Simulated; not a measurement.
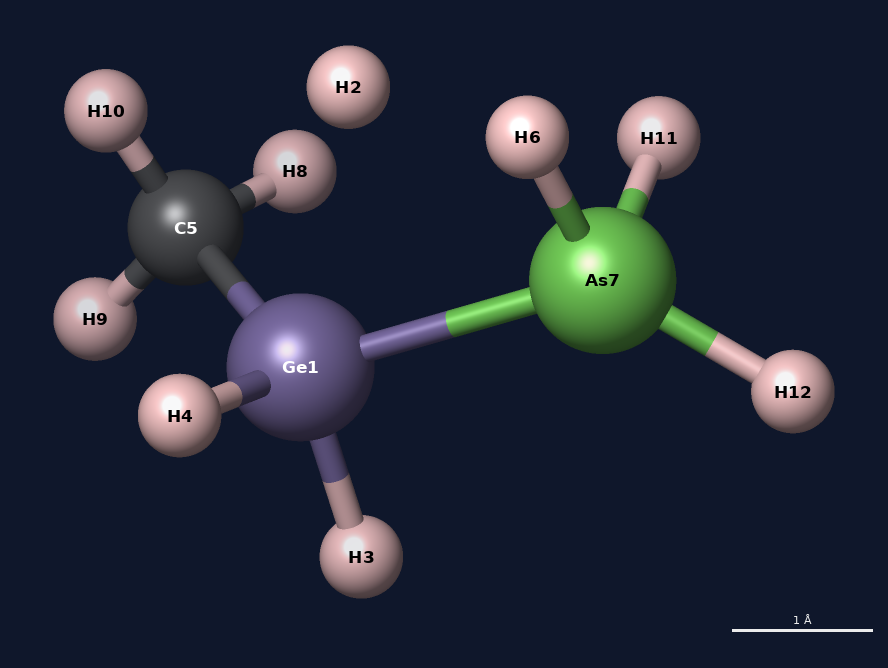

(Drawn from a calculation with the program.)

Numbered structure. Geometry: start.

Give these bond angles: H3–Ge1–C5, H3–Ge1–As7, H4–Ge1–C5, H4–Ge1–As7, C5–Ge1–As7, Ge1–C5–H8, Ge1–C5–H9, Ge1–C5–H10, Ge1–As7–H6, Ge1–As7–H11, Ge1–As7–H12.

```json
{"angle": "H3–Ge1–C5", "degrees": "105.4"}
{"angle": "H3–Ge1–As7", "degrees": "96.8"}
{"angle": "H4–Ge1–C5", "degrees": "117.8"}
{"angle": "H4–Ge1–As7", "degrees": "106.4"}
{"angle": "C5–Ge1–As7", "degrees": "120.9"}
{"angle": "Ge1–C5–H8", "degrees": "109.3"}
{"angle": "Ge1–C5–H9", "degrees": "110.3"}
{"angle": "Ge1–C5–H10", "degrees": "109.5"}
{"angle": "Ge1–As7–H6", "degrees": "95.0"}
{"angle": "Ge1–As7–H11", "degrees": "99.8"}
{"angle": "Ge1–As7–H12", "degrees": "129.5"}
```

Timing: the PBE0-D4/def2-SVP run behind this (12 atoms in its input) needed 57 s of wall time on 8 threads of Arm Neoverse V2. The host was shared with other jobs. The program was a development build.
